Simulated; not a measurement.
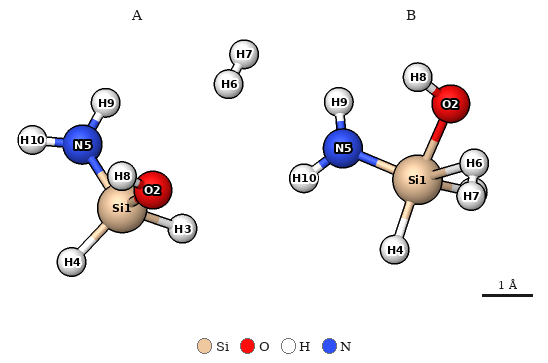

Two geometries of SiNH₇O (started from a transition state, displaced along its imaginary mode), drawn at one scale. One is the start of a relaxation, the other its converged end. A ball-and-stick model, seen at a tilt.

These are results of RKS PBE0-D4/def2-TZVP, not measurements. Set-up: force threshold 0.005 eV/Å; at most 200 steps.

> Which one is relaxed?

Structure A is the relaxed one. The energy falls by 2.090 eV in 90 accepted moves (97 points after the start). The largest force component goes from 4.1 to 0.004 eV/Å. The line search rejected the trial steps at points 9, 11, 14, 25, 57, 64, 66 of the run, counted from 0. The atom that moves furthest after the best rigid fit is H7 (3.14 Å). By element the largest moves are H 3.14 Å, O 2.00 Å, Si 0.71 Å, N 0.43 Å. Some distances before and after: Si1–H7 1.920 → 3.965 Å, Si1–H6 1.815 → 3.380 Å, O2–H6 1.476 → 2.680 Å, Si1–O2 1.782 → 1.652 Å. Bond angles that change, for instance: O2–Si1–H4 145.2° → 110.4°, O2–Si1–N5 96.2° → 116.2°, H3–Si1–N5 123.6° → 110.4°. Among other motions, groups turn about Si1–O2 by about 20°.

The PBE0-D4/def2-TZVP run behind this (10 atoms in its input) needed 6.2 min of wall time on 2 threads of Arm Neoverse N1. The command was `dft run in.yaml --threads 2 --pin off --events-out ev --progress --plain --max-ram 4352MiB`. The host was shared, so the time is rough. The program was a development build.
